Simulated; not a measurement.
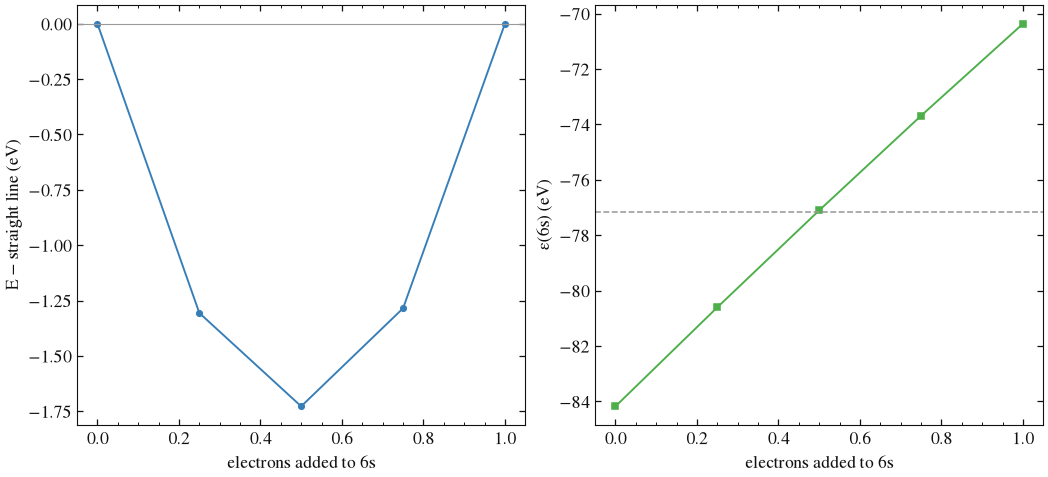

The calculation used the in-house radial solver at this level: Dirac Kohn-Sham, PBEsol, spin-unpolarised, spherical densities, finite nucleus. The occupation of the 6s shell is varied from No²⁺ ([Xe] 4f14 5d10 5f14 6s1 6p6 7s1) to No⁺ ([Rn] 5f14 7s1), with spherical fractional occupations. The plot shows the total energy less the straight line between the end points, and the eigenvalue of 6s (the dashed line is minus the energy to take the whole electron out).

What does the shape say about the method?

The curve is convex (below the straight line), with the largest deviation among the points computed, −1.73 eV, at 0.5. The end points differ by 77.2 eV, the energy to take the electron out. The eigenvalue, which is the slope of the energy (Janak's theorem), moves from −84.2 eV at 0 to −70.4 eV at 1; for a straight line it would stay constant, and a parabola would sag by an eighth of this change, scaled to a whole electron, 1.73 eV. Convexity is the delocalisation error: fractional charges are too low in energy. The shell lies under occupied ones, so the straight line is a guide here rather than an exact condition.

Run times: 5 timed runs behind this took 0.26 to 0.28 s of wall time each (median 0.27 s), on one thread (processor not recorded).
